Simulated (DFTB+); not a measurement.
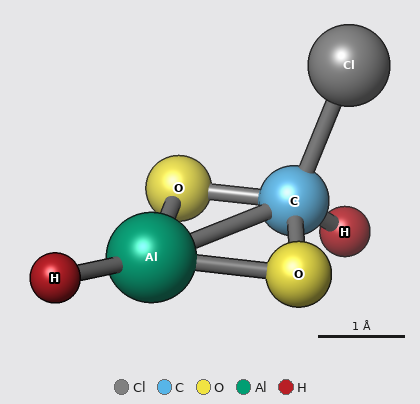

The input geometry (ball-and-stick view, seen at a tilt). Sticks mark near contacts.

# Run report: CH₂AlClO₂, geometry relaxation

The run: geometry relaxation of CH₂AlClO₂. Method and program: GFN2-xTB, R-SCC, dispersion built in (DFTB+ 25.1).

The geometry comes from this level: GFN2-xTB.

## Input file (dftb_in.hsd)
```
# GFN2-XTB geometry optimisation
Geometry = GenFormat {
  <<< "mol.gen"
}

Driver = GeometryOptimisation {
  Optimiser = Rational {}
  MaxSteps = 200
  Convergence = {
    GradElem = 0.01
  }
  AppendGeometries = Yes
}

Hamiltonian = xTB {
  Method = "GFN2-xTB"
  Charge = 0
  SCCTolerance = 1e-08
}

Analysis = {
  PrintForces = Yes
}

Options = {
  WriteResultsTag = Yes
}

InputVersion = 25.1
```

## File mol.gen
```
7 C
Cl C O Al H
   1  1     -0.202590     -1.775900      1.202720
   2  2      0.114610     -0.073240      0.832650
   3  3     -1.014630      0.472020      0.234330
   4  4     -0.099850      0.426840     -1.234760
   5  3      1.138470     -0.003260     -0.104140
   6  5      0.371930      0.426900      1.766700
   7  5     -0.307940      0.526630     -2.697490
```

Hardware: 1 thread of Intel Xeon (Sapphire Rapids), 32 GiB of memory available, shared host.

Launch command:
```bash
dftb+ > dftb.out
```

## Log
```
|  DFTB+ development version (commit: a23bfb2)

Reading input file 'dftb_in.hsd'
Parser version: 14

--------------------------------------------------------------------------------

Processed input in HSD format written to 'dftb_pin.hsd'

Starting initialization...
--------------------------------------------------------------------------------
OpenMP threads:              1
Chosen random seed:          249801950
Current stacksize:           unlimited
Mode:                        Geometry optimisation relaxation
Self consistent charges:     Yes
SCC-tolerance:                 0.100000E-07
Max. scc iterations:                    100
Shell resolved Hubbard:      Yes
Spin polarisation:           No
Nr. of up electrons:            14.000000
Nr. of down electrons:          14.000000
Periodic boundaries:         No
Electronic solver:           Relatively robust
Mixer:                       Broyden mixer
Mixing parameter:                  0.200000
Nr. of chrg. vec. in memory:            100
Max. SCC-cycles:                        100
Max. nr. of geometry steps:             200
tblite library version:      0.3.0
-> parametrization:          GFN2-xTB
-> repulsion:                Yes
-> dispersion:               Yes
-> halogen bonding:          No
-> electrostatics:           Yes
   -> isotropic:             Yes
   -> anisotropic:           Yes
   -> third-order:           Yes
Electronic temperature:              0.950045E-03 H      0.258520E-01 eV
Initial charges:             Set automatically (system chrg:   0.000E+00)
Included shells:            Cl:  s, p, d
                             C:  s, p
                             O:  s, p
                            Al:  s, p, d
                             H:  s
Extra options:
                             Mulliken analysis
                             Force calculation
Force type                   original

--------------------------------------------------------------------------------

***  Geometry step: 0

 iSCC Total electronic   Diff electronic      SCC error
    1   -0.16694400E+02    0.00000000E+00    0.19270065E+01
    2   -0.16920324E+02   -0.16694400E+02    0.19316871E+01
    3   -0.17038065E+02   -0.22592351E+00    0.11237838E+01
    4   -0.17032198E+02   -0.11774148E+00    0.76145725E+00
    5   -0.17046844E+02    0.58670519E-02    0.24060931E+00
    6   -0.17054147E+02   -0.14645892E-01    0.47372527E-01
    7   -0.17054833E+02   -0.73024589E-02    0.71857773E-01
    8   -0.17055530E+02   -0.68620313E-03    0.35815487E-01
    9   -0.17055565E+02   -0.69666664E-03    0.48763905E-01
   10   -0.17055719E+02   -0.35727537E-04    0.18625390E-01
   11   -0.17056109E+02   -0.15385666E-03    0.24678054E-01
   12   -0.17056174E+02   -0.38929097E-03    0.18668077E-01
   13   -0.17056190E+02   -0.65737776E-04    0.11398178E-01
   14   -0.17056201E+02   -0.16097753E-04    0.16042233E-02
   15   -0.17056201E+02   -0.10284750E-04    0.50669224E-03
   16   -0.17056200E+02   -0.12576417E-06    0.20381603E-03
   17   -0.17056199E+02    0.10520445E-05    0.94670580E-04
   18   -0.17056199E+02    0.52984584E-06    0.51606746E-04
   19   -0.17056199E+02   -0.87959709E-07    0.90089249E-04
   20   -0.17056199E+02    0.28881237E-06    0.44313502E-04
   21   -0.17056199E+02   -0.62742995E-07    0.45929913E-05
   22   -0.17056199E+02   -0.78239189E-07    0.29978938E-05
   23   -0.17056199E+02    0.27948996E-07    0.20411106E-05
   24   -0.17056199E+02   -0.19400723E-07    0.26517652E-06
   25   -0.17056199E+02   -0.29578828E-09    0.20214671E-06
   26   -0.17056199E+02    0.18034996E-09    0.24526974E-08

Total Energy:                      -16.9902111155 H         -462.3272 eV
Extrapolated to 0K:                -16.9902111155 H         -462.3272 eV
Total Mermin free energy:          -16.9902111155 H         -462.3272 eV
Force related energy:              -16.9902111155 H         -462.3272 eV

total energy  -1.6990211E+01 H       energy change -1.6990211E+01 H
gradient norm  4.5682703E-04 H/a0    max. gradient  3.2022797E-04 H/a0
step length    0.0000000E+00 a0      max. step      0.0000000E+00 a0

Geometry converged

--------------------------------------------------------------------------------
--------------------------------------------------------------------------------
SCC                                    +       0.01 ( 83.4%)       0.04 ( 93.3%)
--------------------------------------------------------------------------------
Missing                                +       0.00 ( 16.6%)       0.00 (  6.7%)
Total                                  =       0.02 (100.0%)       0.05 (100.0%)
--------------------------------------------------------------------------------
```

## File detailed.out
```
Fermi distribution function

Geometry optimization step: 0

********************************************************************************
 iSCC Total electronic   Diff electronic      SCC error
   26   -0.17056199E+02    0.18034996E-09    0.24526974E-08
********************************************************************************

 Total charge:    -0.00000000

 Atomic gross charges (e)
 Atom           Charge
    1      -0.15445809
    2       0.33222964
    3      -0.37712966
    4       0.59170492
    5      -0.37712555
    6       0.06527870
    7      -0.08049996

Nr. of electrons (up):     28.00000000
Atom populations (up)
 Atom       Population
    1       7.15445809
    2       3.66777036
    3       6.37712966
    4       2.40829508
    5       6.37712555
    6       0.93472130
    7       1.08049996

l-shell populations (up)
 Atom Sh.   l       Population
    1   1   0       1.95857539
    1   2   1       5.19144780
    1   3   2       0.00443491
    2   1   0       1.01510161
    2   2   1       2.65266875
    3   1   0       1.67037540
    3   2   1       4.70675426
    4   1   0       1.03592508
    4   2   1       0.60880270
    4   3   2       0.76356730
    5   1   0       1.67037722
    5   2   1       4.70674834
    6   1   0       0.93472130
    7   1   0       1.08049996

Orbital populations (up)
 Atom Sh.   l   m       Population  Label
    1   1   0   0       1.95857539  s
    1   2   1  -1       1.30982141  p_y
    1   2   1   0       1.92913121  p_z
    1   2   1   1       1.95249518  p_x
    1   3   2  -2       0.00068343  d_xy
    1   3   2  -1       0.00087166  d_yz
    1   3   2   0       0.00157136  d_z2
    1   3   2   1      -0.00102479  d_xz
    1   3   2   2       0.00233324  d_x2-y2
    2   1   0   0       1.01510161  s
    2   2   1  -1       0.86244264  p_y
    2   2   1   0       0.93942116  p_z
    2   2   1   1       0.85080496  p_x
    3   1   0   0       1.67037540  s
    3   2   1  -1       1.66335054  p_y
    3   2   1   0       1.53471442  p_z
    3   2   1   1       1.50868930  p_x
    4   1   0   0       1.03592508  s
    4   2   1  -1       0.10325498  p_y
    4   2   1   0       0.31797968  p_z
    4   2   1   1       0.18756804  p_x
    4   3   2  -2       0.16059079  d_xy
    4   3   2  -1       0.18419853  d_yz
    4   3   2   0       0.12452828  d_z2
    4   3   2   1       0.12233906  d_xz
    4   3   2   2       0.17191063  d_x2-y2
    5   1   0   0       1.67037722  s
    5   2   1  -1       1.72935584  p_y
    5   2   1   0       1.40864461  p_z
    5   2   1   1       1.56874789  p_x
    6   1   0   0       0.93472130  s
    7   1   0   0       1.08049996  s

Fermi level:                        -0.3639935117 H           -9.9048 eV
Band energy:                       -16.6638855442 H         -453.4474 eV
TS:                                  0.0000000000 H            0.0000 eV
Band free energy (E-TS):           -16.6638855442 H         -453.4474 eV
Extrapolated E(0K):                -16.6638855442 H         -453.4474 eV
Input / Output electrons (q):     28.0000000000     28.0000000000

Energy H0:                         -17.1328609782 H         -466.2089 eV
Energy SCC:                          0.0766618678 H            2.0861 eV
Total Electronic energy:           -17.0561991103 H         -464.1228 eV
Repulsive energy:                    0.0702575437 H            1.9118 eV
Total energy:                      -16.9902111155 H         -462.3272 eV
Extrapolated to 0:                 -16.9902111155 H         -462.3272 eV
Total Mermin free energy:          -16.9902111155 H         -462.3272 eV
Force related energy:              -16.9902111155 H         -462.3272 eV

Non-constrained calculation

SCC converged

Full geometry written in geo_end.{xyz|gen}

Total Forces
    1     -0.000024151057     -0.000003948052      0.000010175553
    2     -0.000021112521     -0.000320227973      0.000040244467
    3     -0.000062982578      0.000088446221     -0.000060940370
    4      0.000000631673     -0.000002095318      0.000093580664
    5      0.000081560104      0.000086614863     -0.000077652994
    6      0.000044494275      0.000143236463      0.000131484631
    7     -0.000018439898      0.000007973795     -0.000136891952

Maximal derivative component:        0.320228E-03 au

Dipole moment:    0.07145221    0.90366837   -0.81439368 au
Dipole moment:    0.18161342    2.29689608   -2.06998243 Debye

Geometry converged
```

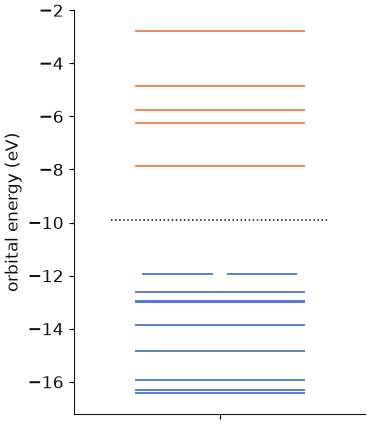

Orbital energies near the frontier; the dotted line parts filled from empty levels, and levels within 0.02 eV of each other stand side by side. Highest filled −11.92 eV, lowest empty −7.89 eV, 4.03 eV apart.

## Results in brief

```json
{"quantity": "outcome", "value": "converged"}
{"quantity": "Mermin free energy", "value": "−16.990211 hartree"}
{"quantity": "basis functions", "value": "32"}
{"quantity": "largest force", "value": "0.017 eV/Å"}
{"quantity": "HOMO", "value": "−11.92 eV"}
{"quantity": "LUMO", "value": "−7.89 eV"}
{"quantity": "dipole moment", "value": "3.10 D"}
{"quantity": "peak memory", "value": "0.073 GiB"}
```

Settings noted for this run: gtol. These settings are looser than, or depart from, a standard set-up, so the numbers are not reference values for this system.

Timing: the DFTB+ run behind this (7 atoms in its input) needed 0.08 s of wall time on one thread of Intel Xeon Platinum 8488C (Sapphire Rapids). The machine was shared with other jobs.
